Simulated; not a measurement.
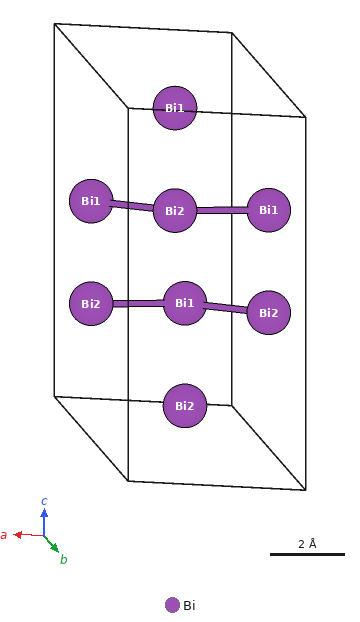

Fig. 1: The structure (ball-and-stick view of the cell 3 times as large as that of the calculation, set on its symmetry axes, seen at an oblique angle; atoms are numbered from 1 in the order of the input). An atom can appear more than once, as a periodic image.

Single-point calculation, with input and output: Bi

The run: single-point calculation of Bi (R-3m, 2 atoms in the cell). Method and program: DFT, PBE, plane waves, PAW.

The structure was built on a prototype by a generator; it need not be a known phase.

## The input
```yaml
crystal:
  lattice:
    - [0.0, 3.4199518934, 3.4199518934]
    - [3.4199518934, 0.0, 3.4199518934]
    - [3.4199518934, 3.4199518934, 0.0]
  atoms:
    - { symbol: Bi, position: [-0.0875, -0.1375, -0.1375] }
    - { symbol: Bi, position: [0.0875, 0.1375, 0.1375] }
kpoints:
  mp_grid: { grid: [8, 8, 8] }
scf:
  occupations: { method: fermi_dirac, width: 0.05 }
  max_iter: 80
hamiltonian:
  xc: pbe
  pseudopotentials: { kind: paw }
output:
  forces: true
  stress: true
  eigenvalues: true
  populations: true
basis:
  ENCUT: 400
```

Run on 1 thread of Arm Neoverse V1, 112 GiB of memory available, shared host.

Launch command:
```bash
dft run input.yaml --threads 1 --pin off --max-ram 2048MiB --backend cpu --events-out ev --progress --plain --runs-dir out
```

## Output
```
Error: YAML parse error: error: line 23 column 3: unknown field `ENCUT`, expected one of ecutwfc, ecutrho_ratio, smooth_cutoff_half_width, xc_grid, low_memory, fft_grid_basis, precision, gaussian, splines
  --> <input>:23:3
   |
21 |   populations: true
22 | basis:
23 |   ENCUT: 400
   |   ^ unknown field `ENCUT`, expected one of ecutwfc, ecutrho_ratio, smooth_cutoff_half_width, xc_grid, low_memory, fft_grid_basis, precision, gaussian, splines
```

## Outcome

| quantity | value |
| --- | --- |
| outcome | refused by the program |
| space group (tolerance 0.01 Å) | R-3m (166) |

## Diagnosis

The input was spoiled on purpose: a keyword of another program (`basis.ENCUT`). The program refused the input: “YAML parse error: error: line 23 column 3: unknown field `ENCUT`, expected one of ecutwfc, ecutrho_ratio, smooth_cutoff_half_width, xc_grid, low_memory, fft_grid_basis, precision, gaussian, splines --> <input>:23:3 | 21 | populations: true 22 | basis: 23 | ENCUT: 400 | ^ unknown field `ENCUT`, expected one of ecutwfc, …”

Cost: the run behind this (2 atoms in its input) lasted 0.02 s of wall time on one thread of Arm Neoverse V1. The machine was shared with other jobs. The program was a development build.
